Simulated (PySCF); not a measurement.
# C3H9GeP: core binding energies at several levels of theory, part 2 of 3

PySCF 2.14.0. Atoms count from 0. Earlier steps stand in the parts before.

### Step 5. X-ray photoelectron lines: PBE0, X2C

The job: settings as JSON, then the geometry in Å.

```
{"job": {"kind": "xps", "xc": "PBE0"}, "charge": 0, "multiplicity": 1}
C     -2.115561    -0.806226    -0.418680
C     -1.038369    -0.924359     0.362452
C     -0.582151     0.070004     1.373187
Ge     0.967661     1.098724     0.711980
P      2.551640    -0.427462    -0.048854
H     -2.785188     0.056960    -0.344116
H     -2.367241    -1.569853    -1.158550
H     -0.401736    -1.811277     0.242763
H     -1.377049     0.790681     1.621347
H     -0.263142    -0.422038     2.306017
H      1.602495     1.904197     1.865538
H      0.501504     2.066607    -0.395079
H      1.881224    -0.643763    -1.292015
H      3.412644     0.576145    -0.589471
```

Method: delta-SCF UKS PBE0, pcX-2 on the ionised atom, pcseg-1 elsewhere, spin-free X2C.

The program printed:

```text
ground state, core basis on atom 0 (C), 163 functions
  cycle   1  E = -2555.24497088  |g| = 3.30e-01
  cycle   2  E = -2555.23773392  |g| = 3.69e-01
  cycle   3  E = -2555.27631970  |g| = 2.47e-02
  cycle   4  E = -2555.27643112  |g| = 1.75e-02
  cycle   5  E = -2555.27650653  |g| = 5.38e-03
  cycle   6  E = -2555.27651451  |g| = 1.38e-03
  cycle   7  E = -2555.27651705  |g| = 2.60e-04
  E(ground) = -2555.27947045 Eh
hole in C 1s of atom 0
  cycle   1  E = -2544.06009589  |g| = 1.51e+00
  cycle   2  E = -2542.47520655  |g| = 1.92e+00
  cycle   3  E = -2544.37521831  |g| = 6.10e-01
  cycle   4  E = -2544.60201864  |g| = 2.61e-01
  cycle   5  E = -2544.63057533  |g| = 1.14e-01
  cycle   6  E = -2544.63655412  |g| = 2.38e-02
  cycle   7  E = -2544.63689842  |g| = 7.66e-03
  cycle   8  E = -2544.63694953  |g| = 2.44e-03
  cycle   9  E = -2544.63695624  |g| = 1.52e-03
  cycle  10  E = -2544.63696164  |g| = 6.74e-04
  cycle  11  E = -2544.63696167  |g| = 3.85e-04
  E(ion) = -2544.63992393 Eh   <S^2> = 0.7742   hole on atom = 1.000   binding energy = 289.517 eV
ground state, core basis on atom 1 (C), 163 functions
  cycle   1  E = -2555.27727712  |g| = 5.95e-02
  cycle   2  E = -2555.27713157  |g| = 2.98e-02
  cycle   3  E = -2555.27708799  |g| = 3.21e-02
  cycle   4  E = -2555.27735871  |g| = 1.47e-03
  cycle   5  E = -2555.27735889  |g| = 1.46e-04
  E(ground) = -2555.28031279 Eh
hole in C 1s of atom 1
  cycle   1  E = -2544.04238192  |g| = 1.52e+00
  cycle   2  E = -2542.15325398  |g| = 2.05e+00
  cycle   3  E = -2544.35034647  |g| = 6.00e-01
  cycle   4  E = -2544.56884479  |g| = 3.01e-01
  cycle   5  E = -2544.60521064  |g| = 1.11e-01
  cycle   6  E = -2544.61104203  |g| = 3.55e-02
  cycle   7  E = -2544.61182474  |g| = 8.73e-03
  cycle   8  E = -2544.61192483  |g| = 4.32e-03
  cycle   9  E = -2544.61198518  |g| = 2.99e-03
  cycle  10  E = -2544.61203551  |g| = 1.25e-03
  cycle  11  E = -2544.61203978  |g| = 4.77e-04
  E(ion) = -2544.61502277 Eh   <S^2> = 0.7972   hole on atom = 1.000   binding energy = 290.217 eV
ground state, core basis on atom 2 (C), 163 functions
  cycle   1  E = -2555.27668041  |g| = 5.85e-02
  cycle   2  E = -2555.27666441  |g| = 1.70e-02
  cycle   3  E = -2555.27666566  |g| = 1.66e-02
  cycle   4  E = -2555.27673190  |g| = 1.11e-03
  cycle   5  E = -2555.27673357  |g| = 3.09e-04
  E(ground) = -2555.27978685 Eh
hole in C 1s of atom 2
  cycle   1  E = -2544.04333431  |g| = 1.52e+00
  cycle   2  E = -2543.45532049  |g| = 1.76e+00
  cycle   3  E = -2544.56664969  |g| = 3.35e-01
  cycle   4  E = -2544.59553771  |g| = 2.21e-01
  cycle   5  E = -2544.62097249  |g| = 3.54e-02
  cycle   6  E = -2544.62154698  |g| = 7.73e-03
  cycle   7  E = -2544.62158530  |g| = 2.20e-03
  cycle   8  E = -2544.62158820  |g| = 9.13e-04
  cycle   9  E = -2544.62159119  |g| = 3.89e-04
  E(ion) = -2544.62464217 Eh   <S^2> = 0.7641   hole on atom = 1.000   binding energy = 289.941 eV
ground state, core basis on atom 4 (P), 174 functions
  cycle   1  E = -2555.36957640  |g| = 2.42e-01
  cycle   2  E = -2555.36959560  |g| = 3.18e-02
  cycle   3  E = -2555.36949792  |g| = 3.24e-02
  cycle   4  E = -2555.36974970  |g| = 7.84e-03
  cycle   5  E = -2555.36976441  |g| = 2.02e-03
  cycle   6  E = -2555.36976619  |g| = 1.53e-04
  E(ground) = -2555.37293585 Eh
hole in P 1s of atom 4
  cycle   1  E = -2475.30880920  |g| = 4.76e+00
  cycle   2  E = -2474.22533086  |g| = 2.33e+00
  cycle   3  E = -2471.99051414  |g| = 2.01e+00
  cycle   4  E = -2476.42702276  |g| = 2.38e-01
  cycle   5  E = -2476.44422292  |g| = 1.63e-01
  cycle   6  E = -2476.45855834  |g| = 4.83e-02
  cycle   7  E = -2476.45955625  |g| = 2.46e-02
  cycle   8  E = -2476.45989375  |g| = 5.29e-03
  cycle   9  E = -2476.45990972  |g| = 1.76e-03
  cycle  10  E = -2476.45991179  |g| = 2.63e-04
  E(ion) = -2476.46316847 Eh   <S^2> = 0.7519   hole on atom = 1.000   binding energy = 2147.244 eV
hole in P 2p of atom 4
  cycle   1  E = -2549.98393136  |g| = 1.36e+00
  cycle   2  E = -2549.01275957  |g| = 1.49e+00
  cycle   3  E = -2550.17613211  |g| = 5.21e-01
  cycle   4  E = -2550.36701688  |g| = 8.59e-02
  cycle   5  E = -2550.37086093  |g| = 5.12e-02
  cycle   6  E = -2550.37221486  |g| = 1.93e-02
  cycle   7  E = -2550.37239330  |g| = 7.78e-03
  cycle   8  E = -2550.37242449  |g| = 1.71e-03
  cycle   9  E = -2550.37242703  |g| = 6.76e-04
  cycle  10  E = -2550.37242696  |g| = 1.74e-04
  E(ion) = -2550.37564068 Eh   <S^2> = 0.7529   hole on atom = 1.002   binding energy = 135.983 eV
  2p3/2 = 135.747 eV   2p1/2 = 136.629 eV
```

Wall time 58 s (1 thread of Arm Neoverse V2, shared host); peak memory 0.78 GiB.

Binding energies by hole, beside the orbital energy of the ground state; the difference holds orbital relaxation and, for a density functional, its self-interaction error:

```csv
hole,stands for,environment,ΔSCF (eV; 2p as the shell's mean),−ε (eV),⟨S²⟩
C1s on C0,C0,terminal =CH2 carbon,289.52,278.2,0.774
C1s on C1,C1,alkene CH,290.22,278.7,0.797
C1s on C2,C2,allylic sp3 CH2 bonded to Ge,289.94,278.7,0.764
P1s on P4,P4,"phosphorus bonded to Ge, 2 H",2147.24,2106.4,0.752
P2p on P4,P4,"phosphorus bonded to Ge, 2 H",136.04,128.9,0.753
```

With the spin-orbit splitting: P4 2p3/2 135.75, 2p1/2 136.63 eV. The table gives each 2p level as the mean over the whole 2p shell (two parts 2p3/2, one part 2p1/2), which differs a little from the single hole in the log.

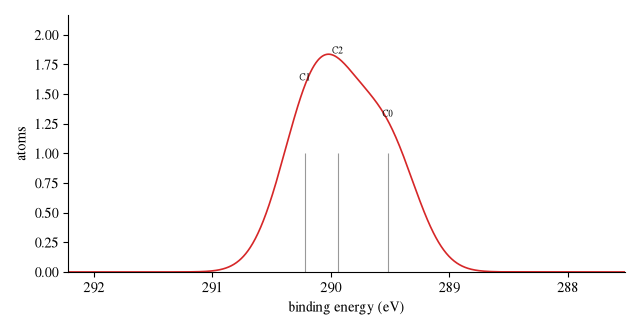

The C1s photoelectron lines, weighted by the number of atoms. Lines are broadened to a width of 0.60 eV (Gaussian).

### Step 6. Core-electron binding energies: PBE, X2C

Same as in step 5 but for these lines:

```diff
@@ -1,2 +1,2 @@
-{"job": {"kind": "xps", "xc": "PBE0"}, "charge": 0, "multiplicity": 1}
+{"job": {"kind": "xps", "xc": "PBE"}, "charge": 0, "multiplicity": 1}
 C     -2.115561    -0.806226    -0.418680
```

Method: delta-SCF UKS PBE, pcX-2 on the ionised atom, pcseg-1 elsewhere, spin-free X2C.

The program printed:

```text
ground state, core basis on atom 0 (C), 163 functions
  cycle   1  E = -2555.11730825  |g| = 4.85e-01
  cycle   2  E = -2555.01121654  |g| = 7.63e-01
  cycle   3  E = -2555.18335383  |g| = 6.06e-02
  cycle   4  E = -2555.18445240  |g| = 3.24e-02
  cycle   5  E = -2555.18471286  |g| = 1.69e-02
  cycle   6  E = -2555.18478934  |g| = 4.66e-03
  cycle   7  E = -2555.18479082  |g| = 9.13e-04
  cycle   8  E = -2555.18479035  |g| = 3.21e-04
  E(ground) = -2555.18888661 Eh
hole in C 1s of atom 0
  cycle   1  E = -2543.98197206  |g| = 1.52e+00
  cycle   2  E = -2541.81897526  |g| = 2.24e+00
  cycle   3  E = -2544.20746968  |g| = 7.05e-01
  cycle   4  E = -2544.45256312  |g| = 4.62e-01
  cycle   5  E = -2544.54249343  |g| = 1.80e-01
  cycle   6  E = -2544.55766716  |g| = 4.95e-02
  cycle   7  E = -2544.55927225  |g| = 1.15e-02
  cycle   8  E = -2544.55934489  |g| = 4.72e-03
  cycle   9  E = -2544.55935657  |g| = 1.43e-03
  cycle  10  E = -2544.55935853  |g| = 5.84e-04
  cycle  11  E = -2544.55935860  |g| = 2.32e-04
  E(ion) = -2544.56346943 Eh   <S^2> = 0.7672   hole on atom = 1.000   binding energy = 289.132 eV
ground state, core basis on atom 1 (C), 163 functions
  cycle   1  E = -2555.18525985  |g| = 7.42e-02
  cycle   2  E = -2555.18462017  |g| = 5.35e-02
  cycle   3  E = -2555.18409866  |g| = 6.87e-02
  cycle   4  E = -2555.18536993  |g| = 7.20e-03
  cycle   5  E = -2555.18538742  |g| = 3.55e-04
  E(ground) = -2555.18948865 Eh
hole in C 1s of atom 1
  cycle   1  E = -2543.96471965  |g| = 1.53e+00
  cycle   2  E = -2541.37060875  |g| = 2.43e+00
  cycle   3  E = -2544.18710170  |g| = 6.77e-01
  cycle   4  E = -2544.38250374  |g| = 5.48e-01
  cycle   5  E = -2544.51285624  |g| = 1.97e-01
  cycle   6  E = -2544.52728741  |g| = 1.07e-01
  cycle   7  E = -2544.53442833  |g| = 1.72e-02
  cycle   8  E = -2544.53459388  |g| = 5.89e-03
  cycle   9  E = -2544.53461988  |g| = 1.74e-03
  cycle  10  E = -2544.53462396  |g| = 8.12e-04
  cycle  11  E = -2544.53462790  |g| = 5.62e-04
  cycle  12  E = -2544.53462609  |g| = 1.62e-04
  E(ion) = -2544.53876627 Eh   <S^2> = 0.7760   hole on atom = 1.000   binding energy = 289.821 eV
ground state, core basis on atom 2 (C), 163 functions
  cycle   1  E = -2555.18433996  |g| = 7.25e-02
  cycle   2  E = -2555.18422689  |g| = 2.66e-02
  cycle   3  E = -2555.18408601  |g| = 3.53e-02
  cycle   4  E = -2555.18439843  |g| = 3.15e-03
  cycle   5  E = -2555.18440389  |g| = 1.00e-03
  cycle   6  E = -2555.18440143  |g| = 1.73e-04
  E(ground) = -2555.18862790 Eh
hole in C 1s of atom 2
  cycle   1  E = -2543.96328869  |g| = 1.53e+00
  cycle   2  E = -2542.24453027  |g| = 2.37e+00
  cycle   3  E = -2544.38568619  |g| = 5.17e-01
  cycle   4  E = -2544.37499108  |g| = 5.33e-01
  cycle   5  E = -2544.53600420  |g| = 1.11e-01
  cycle   6  E = -2544.54181969  |g| = 3.37e-02
  cycle   7  E = -2544.54260470  |g| = 8.47e-03
  cycle   8  E = -2544.54265222  |g| = 2.59e-03
  cycle   9  E = -2544.54265840  |g| = 6.23e-04
  cycle  10  E = -2544.54265700  |g| = 2.99e-04
  E(ion) = -2544.54687155 Eh   <S^2> = 0.7615   hole on atom = 1.000   binding energy = 289.577 eV
ground state, core basis on atom 4 (P), 174 functions
  cycle   1  E = -2555.27830002  |g| = 3.10e-01
  cycle   2  E = -2555.27822695  |g| = 4.73e-02
  cycle   3  E = -2555.27761467  |g| = 6.01e-02
  cycle   4  E = -2555.27842986  |g| = 2.16e-02
  cycle   5  E = -2555.27854550  |g| = 7.17e-03
  cycle   6  E = -2555.27856003  |g| = 6.98e-04
  cycle   7  E = -2555.27855822  |g| = 1.45e-04
  E(ground) = -2555.28292662 Eh
hole in P 1s of atom 4
  cycle   1  E = -2475.25548128  |g| = 4.79e+00
  cycle   2  E = -2473.21497459  |g| = 2.84e+00
  cycle   3  E = -2465.71141658  |g| = 2.82e+00
  cycle   4  E = -2476.32013481  |g| = 3.75e-01
  cycle   5  E = -2476.28894935  |g| = 4.63e-01
  cycle   6  E = -2476.40660262  |g| = 1.24e-01
  cycle   7  E = -2476.41263811  |g| = 5.91e-02
  cycle   8  E = -2476.41464323  |g| = 1.14e-02
  cycle   9  E = -2476.41471645  |g| = 3.41e-03
  cycle  10  E = -2476.41472301  |g| = 1.07e-03
  cycle  11  E = -2476.41472368  |g| = 2.49e-04
  E(ion) = -2476.41919921 Eh   <S^2> = 0.7514   hole on atom = 1.000   binding energy = 2145.991 eV
hole in P 2p of atom 4
  cycle   1  E = -2549.90397154  |g| = 1.38e+00
  cycle   2  E = -2547.91607060  |g| = 1.85e+00
  cycle   3  E = -2549.13675778  |g| = 1.20e+00
  cycle   4  E = -2550.26975383  |g| = 1.67e-01
  cycle   5  E = -2550.28978598  |g| = 8.63e-02
  cycle   6  E = -2550.29371616  |g| = 4.09e-02
  cycle   7  E = -2550.29444389  |g| = 2.31e-02
  cycle   8  E = -2550.29471740  |g| = 6.03e-03
  cycle   9  E = -2550.29473782  |g| = 1.71e-03
  cycle  10  E = -2550.29473897  |g| = 4.73e-04
  E(ion) = -2550.29915544 Eh   <S^2> = 0.7517   hole on atom = 1.002   binding energy = 135.615 eV
  2p3/2 = 135.387 eV   2p1/2 = 136.279 eV
```

Run time: 26 s. Hardware: 1 thread of Arm Neoverse V2, shared host; peak memory 0.64 GiB.

The holes in one table. −ε is the ground-state orbital energy:

```csv
hole,stands for,environment,ΔSCF (eV; 2p as the shell's mean),−ε (eV),⟨S²⟩
C1s on C0,C0,terminal =CH2 carbon,289.13,269.0,0.767
C1s on C1,C1,alkene CH,289.82,269.4,0.776
C1s on C2,C2,allylic sp3 CH2 bonded to Ge,289.58,269.5,0.761
P1s on P4,P4,"phosphorus bonded to Ge, 2 H",2145.99,2081.4,0.751
P2p on P4,P4,"phosphorus bonded to Ge, 2 H",135.68,122.8,0.752
```

With the spin-orbit splitting: P4 2p3/2 135.39, 2p1/2 136.28 eV. The table gives each 2p level as the mean over the whole 2p shell (two parts 2p3/2, one part 2p1/2), which differs a little from the single hole in the log.

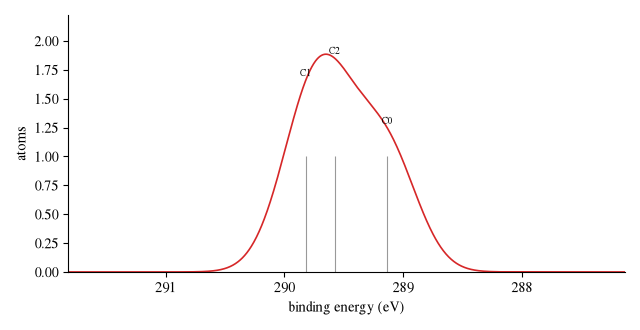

The C1s photoelectron lines, weighted by the number of atoms. Lines are broadened to a width of 0.60 eV (Gaussian).

### Step 7. X-ray photoelectron lines: HF, X2C

Same as in step 6 but for these lines:

```diff
@@ -1,2 +1,2 @@
-{"job": {"kind": "xps", "xc": "PBE"}, "charge": 0, "multiplicity": 1}
+{"job": {"kind": "xps", "xc": "HF"}, "charge": 0, "multiplicity": 1}
 C     -2.115561    -0.806226    -0.418680
```

Level: delta-SCF UKS HF, pcX-2 on the ionised atom, pcseg-1 elsewhere, spin-free X2C.

The program printed:

```text
ground state, core basis on atom 0 (C), 163 functions
  cycle   1  E = -2552.56559112  |g| = 3.59e-01
  cycle   2  E = -2552.61929787  |g| = 1.21e-01
  cycle   3  E = -2552.62437572  |g| = 5.59e-02
  cycle   4  E = -2552.62546406  |g| = 1.08e-02
  cycle   5  E = -2552.62551324  |g| = 2.83e-03
  cycle   6  E = -2552.62551956  |g| = 9.21e-04
  cycle   7  E = -2552.62552024  |g| = 2.39e-04
  E(ground) = -2552.62552024 Eh
hole in C 1s of atom 0
  cycle   1  E = -2541.39458271  |g| = 1.49e+00
  cycle   2  E = -2541.72764414  |g| = 8.52e-01
  cycle   3  E = -2541.96706526  |g| = 1.17e-01
  cycle   4  E = -2541.97436768  |g| = 3.64e-02
  cycle   5  E = -2541.97556134  |g| = 2.05e-02
  cycle   6  E = -2541.97665585  |g| = 1.18e-02
  cycle   7  E = -2541.97719671  |g| = 7.84e-03
  cycle   8  E = -2541.97753301  |g| = 4.39e-03
  cycle   9  E = -2541.97765418  |g| = 1.69e-03
  cycle  10  E = -2541.97766820  |g| = 7.23e-04
  cycle  11  E = -2541.97766980  |g| = 3.21e-04
  E(ion) = -2541.97766980 Eh   <S^2> = 0.8515   hole on atom = 1.000   binding energy = 289.743 eV
ground state, core basis on atom 1 (C), 163 functions
  cycle   1  E = -2552.62709256  |g| = 2.66e-02
  cycle   2  E = -2552.62716184  |g| = 5.91e-03
  cycle   3  E = -2552.62716880  |g| = 3.44e-03
  cycle   4  E = -2552.62717166  |g| = 3.53e-04
  E(ground) = -2552.62717166 Eh
hole in C 1s of atom 1
  cycle   1  E = -2541.37754588  |g| = 1.50e+00
  cycle   2  E = -2541.66902896  |g| = 9.03e-01
  cycle   3  E = -2541.94169443  |g| = 1.38e-01
  cycle   4  E = -2541.95113520  |g| = 3.96e-02
  cycle   5  E = -2541.95258342  |g| = 2.38e-02
  cycle   6  E = -2541.95426912  |g| = 1.90e-02
  cycle   7  E = -2541.95602684  |g| = 1.64e-02
  cycle   8  E = -2541.95795151  |g| = 1.33e-02
  cycle   9  E = -2541.95987803  |g| = 4.83e-03
  cycle  10  E = -2541.95990470  |g| = 2.61e-03
  cycle  11  E = -2541.95994186  |g| = 1.43e-03
  cycle  12  E = -2541.95994670  |g| = 4.46e-04
  E(ion) = -2541.95994670 Eh   <S^2> = 1.0676   hole on atom = 1.000   binding energy = 290.270 eV
ground state, core basis on atom 2 (C), 163 functions
  cycle   1  E = -2552.62752640  |g| = 2.82e-02
  cycle   2  E = -2552.62763081  |g| = 5.02e-03
  cycle   3  E = -2552.62763817  |g| = 2.19e-03
  cycle   4  E = -2552.62763954  |g| = 4.17e-04
  E(ground) = -2552.62763954 Eh
hole in C 1s of atom 2
  cycle   1  E = -2541.38665677  |g| = 1.50e+00
  cycle   2  E = -2541.71260532  |g| = 8.45e-01
  cycle   3  E = -2541.95715758  |g| = 1.20e-01
  cycle   4  E = -2541.96363611  |g| = 2.95e-02
  cycle   5  E = -2541.96430114  |g| = 1.62e-02
  cycle   6  E = -2541.96475513  |g| = 8.89e-03
  cycle   7  E = -2541.96495781  |g| = 3.33e-03
  cycle   8  E = -2541.96498583  |g| = 1.62e-03
  cycle   9  E = -2541.96499445  |g| = 1.29e-03
  cycle  10  E = -2541.96500130  |g| = 1.25e-03
  cycle  11  E = -2541.96500960  |g| = 1.23e-03
  cycle  12  E = -2541.96505528  |g| = 1.13e-03
  cycle  13  E = -2541.96516396  |g| = 7.97e-04
  cycle  14  E = -2541.96517461  |g| = 4.37e-04
  E(ion) = -2541.96517461 Eh   <S^2> = 0.8186   hole on atom = 1.000   binding energy = 290.140 eV
ground state, core basis on atom 4 (P), 174 functions
  cycle   1  E = -2552.71978969  |g| = 8.49e-02
  cycle   2  E = -2552.71999574  |g| = 9.76e-03
  cycle   3  E = -2552.72001287  |g| = 4.28e-03
  cycle   4  E = -2552.72001797  |g| = 1.05e-03
  cycle   5  E = -2552.72001849  |g| = 3.35e-04
  E(ground) = -2552.72001849 Eh
hole in P 1s of atom 4
  cycle   1  E = -2472.55970473  |g| = 4.68e+00
  cycle   2  E = -2473.55177652  |g| = 1.09e+00
  cycle   3  E = -2473.68197441  |g| = 1.11e-01
  cycle   4  E = -2473.68579089  |g| = 2.13e-02
  cycle   5  E = -2473.68603434  |g| = 5.46e-03
  cycle   6  E = -2473.68608210  |g| = 3.23e-03
  cycle   7  E = -2473.68609892  |g| = 1.73e-03
  cycle   8  E = -2473.68610776  |g| = 9.16e-04
  cycle   9  E = -2473.68611032  |g| = 4.80e-04
  E(ion) = -2473.68611032 Eh   <S^2> = 0.7551   hole on atom = 1.000   binding energy = 2150.622 eV
hole in P 2p of atom 4
  cycle   1  E = -2547.34485770  |g| = 1.34e+00
  cycle   2  E = -2547.67718676  |g| = 4.83e-01
  cycle   3  E = -2547.72574141  |g| = 2.97e-02
  cycle   4  E = -2547.72644915  |g| = 1.28e-02
  cycle   5  E = -2547.72660505  |g| = 5.69e-03
  cycle   6  E = -2547.72666857  |g| = 3.13e-03
  cycle   7  E = -2547.72668735  |g| = 1.59e-03
  cycle   8  E = -2547.72669430  |g| = 8.80e-04
  cycle   9  E = -2547.72669663  |g| = 4.19e-04
  E(ion) = -2547.72669663 Eh   <S^2> = 0.7608   hole on atom = 1.002   binding energy = 135.875 eV
  2p3/2 = 135.603 eV   2p1/2 = 136.455 eV
```

It took 40 s on 1 thread of Arm Neoverse V2, shared host; peak memory 0.66 GiB.

The holes in one table. −ε is the ground-state orbital energy:

```csv
hole,stands for,environment,ΔSCF (eV; 2p as the shell's mean),−ε (eV),⟨S²⟩
C1s on C0,C0,terminal =CH2 carbon,289.74 (doubtful),305.6,0.852
C1s on C1,C1,alkene CH,290.27 (doubtful),306.1,1.068
C1s on C2,C2,allylic sp3 CH2 bonded to Ge,290.14,305.9,0.819
P1s on P4,P4,"phosphorus bonded to Ge, 2 H",2150.62,2181.3,0.755
P2p on P4,P4,"phosphorus bonded to Ge, 2 H",135.89,146.3,0.761
```

Doubtful: the ion did not converge, its hole moved, or its ⟨S²⟩ is well above 0.75.

With the spin-orbit splitting: P4 2p3/2 135.60, 2p1/2 136.46 eV. The table gives each 2p level as the mean over the whole 2p shell (two parts 2p3/2, one part 2p1/2), which differs a little from the single hole in the log.

[end of part 2 of 3]
